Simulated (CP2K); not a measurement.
**CH4BNSi (SMILES B1N=C[SiH2]1) at AM1**

Aim: the vertical electron affinity of CH4BNSi at AM1, from 2 runs. 

Program for the calculation: CP2K 2026.2.

4 further runs of the same task are left out: 4 set aside as unsound or not needed.

## Step 1: Starting point

CH4BNSi: 8 atoms, total charge 0, spin state singlet. As SMILES, `B1N=C[SiH2]1`. The shape is that of a GFN2-xTB optimisation.

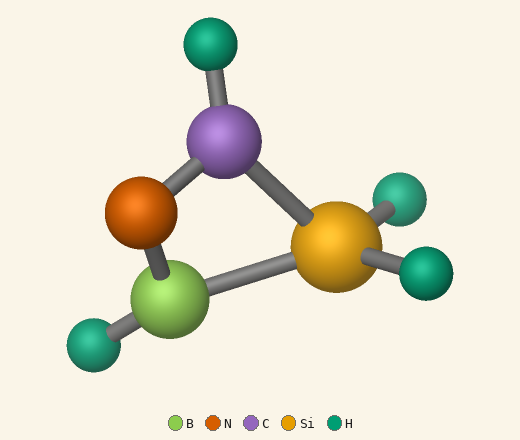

Viewed from a chosen angle; boron green, nitrogen orange, carbon purple, silicon amber, hydrogen teal.

## Step 2: Energy and forces at AM1

Input file molecule.xyz:

```xyz
8

B     -0.466510     1.161690    -0.035820
N      0.449870     1.015760     1.067980
C      0.873910    -0.103520     0.572890
Si    -0.600700    -0.744360    -0.464370
H     -0.564120     2.179810    -0.597870
H      1.919750    -0.379020     0.688490
H     -0.275220    -1.508050    -1.678540
H     -1.336980    -1.622300     0.447230
```

Input file calc.py:

```python
import numpy as np
from ase.io import read
from ase.calculators.cp2k import CP2K

atoms = read("molecule.xyz")
atoms.set_cell([15.3, 15.8, 14.7])
atoms.center()
cp2k_input = """
&FORCE_EVAL
 METHOD Quickstep
 &DFT
  CHARGE 0
  MULTIPLICITY 1
  &QS
   METHOD AM1
   EPS_DEFAULT 1.0E-10
   &SE
    &COULOMB
     CUTOFF [angstrom] 50
     RC_RANGE [angstrom] 0
    &END COULOMB
    &EXCHANGE
     CUTOFF [angstrom] 50
     RC_RANGE [angstrom] 0
    &END EXCHANGE
   &END SE
  &END QS
  &POISSON
   PERIODIC NONE
   POISSON_SOLVER ANALYTIC
  &END POISSON
  &SCF
   SCF_GUESS ATOMIC
   EPS_SCF 1.0E-07
   MAX_SCF 80
   ADDED_MOS 2
   &DIAGONALIZATION
    ALGORITHM STANDARD
   &END DIAGONALIZATION
   &MIXING
    METHOD DIRECT_P_MIXING
    ALPHA 0.4
   &END MIXING
  &END SCF
  &PRINT
   &MOMENTS
    PERIODIC F
    REFERENCE COM
    MAX_MOMENT 1
   &END MOMENTS
   &MO ON
    ENERGIES T
    OCCUPATION_NUMBERS T
    NDIGITS 6
    &EACH
     QS_SCF 0
    &END EACH
    ADD_LAST NUMERIC
   &END MO
   &HIRSHFELD OFF
   &END HIRSHFELD
  &END PRINT
 &END DFT
 &SUBSYS
 &END SUBSYS
&END FORCE_EVAL
"""
calculator = CP2K(command="cp2k.psmp -s", label="qs", inp=cp2k_input, basis_set=None, basis_set_file=None, potential_file=None, pseudo_potential=None, xc=None, cutoff=None, max_scf=None, charge=None, uks=False,
            force_eval_method=None, print_level="LOW", poisson_solver=None, stress_tensor=False)
atoms.calc = calculator
e = atoms.get_potential_energy()
f = atoms.get_forces()
print(f"energy = {e:.6f} eV")
print("forces (eV/angstrom):")
for s, v in zip(atoms.get_chemical_symbols(), f):
    print(f"{s:2s} {v[0]:10.5f} {v[1]:10.5f} {v[2]:10.5f}")
```

The run is started by

```console
$ OMP_NUM_THREADS=1 python calc.py
```

The program printed:

```text
energy = -540.539944 eV
forces (eV/angstrom):
B    -0.28998   -0.99758    0.80934
N    -0.55142    1.03294   -0.37056
C     0.53359   -0.56664   -0.61897
Si    0.83390   -0.11069    0.31240
H    -0.29792    0.75428   -0.43998
H     0.18532   -0.69317    0.38480
H    -0.19101    0.36529    0.04682
H    -0.22248    0.21558   -0.12385
```

qs.out:

```text
CP2K| version string:                                       CP2K version 2026.2
 CP2K| Input file name                                                    qs.inp

 GLOBAL| Basis set file name                                           BASIS_SET
 GLOBAL| Potential file name                                           POTENTIAL
 GLOBAL| Coordinate file name                                      __STD_INPUT__
 GLOBAL| Method name                                                        CP2K
 GLOBAL| Project name                                                         qs
 GLOBAL| Run type                                                   ENERGY_FORCE
 GLOBAL| FFT library                                                       FFTW3
 GLOBAL| Diagonalization library                                       ScaLAPACK
 GLOBAL| Global print level                                                  LOW
 GLOBAL| Total number of message passing processes                             1
 GLOBAL| Number of threads for this process                                    1
 GLOBAL| CPU model name                                 Intel(R) Xeon(R) 6975P-C

 GENERATE|  Preliminary Number of Bonds generated:                             0
 GENERATE|  Achieved consistency in connectivity generation.

 *** WARNING in qs_kind_types.F:2264 :: Information provided in the input ***
[... 5 lines left out ...]
 *** WARNING in qs_kind_types.F:2264 :: Information provided in the input ***
[... 5 lines left out ...]
 *** WARNING in qs_kind_types.F:2264 :: Information provided in the input ***
[... 80 lines left out ...]
  *** SCF run converged in    22 steps ***
[... 9 lines left out ...]
  Heat of formation [kcal/mol]:                                67.36243573046686
[... 14 lines left out ...]
 SE_DIPOLE| Moment [a.u.]           0.07817008       0.52074186       0.65117819
[... 1 line left out ...]
 SE_DIPOLE| Derivative [a.u.]       0.00000000       0.00000000       0.00000000
[... 27 lines left out ...]
 -------------------------------------------------------------------------------
```

Run time: 1.2 s. Hardware: 1 thread of Intel Xeon 6975P-C (Granite Rapids), shared host; peak memory 0.19 GiB.

## Step 3: The doublet anion, same level

molecule.xyz is that of step 2.

Input file run.py:

```python
import numpy as np
from ase.io import read
from ase.calculators.cp2k import CP2K

atoms = read("molecule.xyz")
atoms.set_cell([15.3, 15.8, 14.7])
atoms.center()
cp2k_input = """
&FORCE_EVAL
   METHOD QUICKSTEP
   &DFT
      CHARGE -1
      MULTIPLICITY 2
      SPIN_POLARIZED T
      &QS
         METHOD AM1
         EPS_DEFAULT 1.0E-10
         &SE
            &COULOMB
               CUTOFF [angstrom] 50
               RC_RANGE [angstrom] 0
            &END COULOMB
            &EXCHANGE
               CUTOFF [angstrom] 50
               RC_RANGE [angstrom] 0
            &END EXCHANGE
         &END SE
      &END QS
      &POISSON
         PERIODIC NONE
         POISSON_SOLVER ANALYTIC
      &END POISSON
      &SCF
         SCF_GUESS ATOMIC
         EPS_SCF 1.0E-07
         MAX_SCF 50
         &OT
            MINIMIZER DIIS
            PRECONDITIONER FULL_SINGLE_INVERSE
         &END OT
         &OUTER_SCF
            EPS_SCF 1.0E-07
            MAX_SCF 5
         &END OUTER_SCF
      &END SCF
      &PRINT
         &MOMENTS
            PERIODIC F
            REFERENCE COM
            MAX_MOMENT 1
         &END MOMENTS
         &MO_CUBES
            NLUMO 3
            NHOMO -1
            WRITE_CUBE F
         &END MO_CUBES
         &HIRSHFELD OFF
         &END HIRSHFELD
      &END PRINT
   &END DFT
   &SUBSYS
   &END SUBSYS
&END FORCE_EVAL
"""
cp2k = CP2K(command="cp2k.psmp -s", label="gas", inp=cp2k_input, basis_set=None, basis_set_file=None, potential_file=None, pseudo_potential=None, xc=None, cutoff=None, max_scf=None, charge=None, uks=False,
            force_eval_method=None, print_level="LOW", poisson_solver=None, stress_tensor=False)
atoms.calc = cp2k
print("E / eV:", round(atoms.get_potential_energy(), 6))
forces = atoms.get_forces()
print(np.array2string(forces, precision=5, suppress_small=True))
print("largest force / (eV/A): %.4f" % np.linalg.norm(forces, axis=1).max())
```

The run is started by

```console
$ OMP_NUM_THREADS=1 python run.py
```

The program printed:

```text
E / eV: -541.053025
[[ 2.11597 -0.70422  2.66251]
 [-3.62057  4.5898  -0.74383]
 [ 1.78903 -4.55124 -1.55376]
 [ 1.26693  0.17704  0.51562]
 [-0.87453  0.77948 -0.607  ]
 [-0.11873 -0.54426 -0.0693 ]
 [-0.23353  0.17271 -0.05285]
 [-0.32458  0.08069 -0.1514 ]]
largest force / (eV/A): 5.8931
```

gas.out:

```text
CP2K| version string:                                       CP2K version 2026.2
 CP2K| Input file name                                                   gas.inp

 GLOBAL| Basis set file name                                           BASIS_SET
 GLOBAL| Potential file name                                           POTENTIAL
 GLOBAL| Coordinate file name                                      __STD_INPUT__
 GLOBAL| Method name                                                        CP2K
 GLOBAL| Project name                                                        gas
 GLOBAL| Run type                                                   ENERGY_FORCE
 GLOBAL| FFT library                                                       FFTW3
 GLOBAL| Diagonalization library                                       ScaLAPACK
 GLOBAL| Global print level                                                  LOW
 GLOBAL| Total number of message passing processes                             1
 GLOBAL| Number of threads for this process                                    1
 GLOBAL| CPU model name                                 Intel(R) Xeon(R) 6975P-C

 GENERATE|  Preliminary Number of Bonds generated:                             0
 GENERATE|  Achieved consistency in connectivity generation.

[... 6 lines left out ...]
 *** WARNING in qs_kind_types.F:2264 :: Information provided in the input ***
[... 83 lines left out ...]
  Step     Update method      Time    Convergence         Total energy    Change
[... 19 lines left out ...]
  outer SCF iter =    1 RMS gradient =   0.65E-03 energy =        -19.8805305479
[... 31 lines left out ...]
  Heat of formation [kcal/mol]:                                55.53050949605923
[... 23 lines left out ...]
  *** SCF run converged in    10 steps ***
[... 11 lines left out ...]
  outer SCF iter =    3 RMS gradient =   0.80E-07 energy =        -19.8833336717
[... 3 lines left out ...]
 SE_DIPOLE| Moment [a.u.]           0.50174158       0.69060953       0.80412523
[... 3 lines left out ...]
 *** WARNING in qs_scf_post_se.F:140 :: Printing of MO cube files not ***
[... 28 lines left out ...]
 -------------------------------------------------------------------------------
```

Wall time 2.4 s (1 thread of Intel Xeon 6975P-C (Granite Rapids), shared host); peak memory 0.19 GiB.

## Step 4: What came out

At AM1:

| quantity | value |
| --- | --- |
| singlet CH4BNSi: total energy | -19.86448 Eh |
| singlet CH4BNSi: dipole moment | 2.13 D |
| singlet CH4BNSi: HOMO energy | -9.99 eV |
| singlet CH4BNSi: LUMO energy | -0.24 eV |
| singlet CH4BNSi: HOMO–LUMO gap | 9.75 eV |
| singlet CH4BNSi: heat of formation | 67.4 kcal/mol |
| doublet anion: total energy | -19.88333 Eh |
| doublet anion: heat of formation | 55.5 kcal/mol |
| vertical electron affinity (to the doublet anion) | 0.513 eV |

In words: At fixed nuclei the extra electron is bound by 0.51 eV (11.8 kcal/mol). A minimal valence basis can't be trusted even for the sign of an electron affinity.
